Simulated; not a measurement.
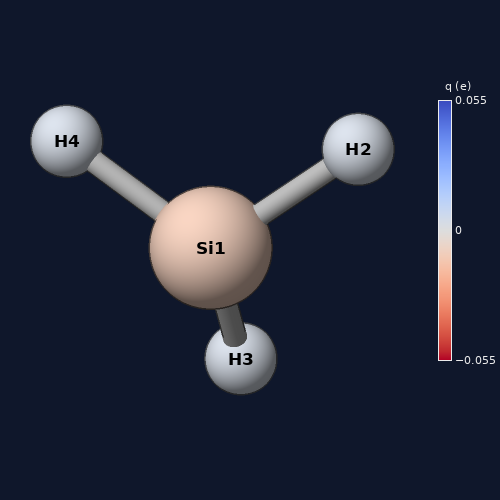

Atoms are coloured by their Mulliken charges. Charge 0, doublet. The computed structure is the end point of a PBE0-D4/def2-TZVP optimisation. Method: UKS PBE0-D4/def2-TZVP.

List the Mulliken charges.

```tsv
atom	value (e)
Si1	−0.01
H2	0.00
H3	0.00
H4	0.00
```

Mulliken values depend strongly on the basis set and can even reverse the polarity of a bond.

Cost: the PBE0-D4/def2-TZVP relaxation behind this (4 atoms in its input) took 0.6 s on 8 threads of Arm Neoverse V2. The host was shared, and the program was a development build.
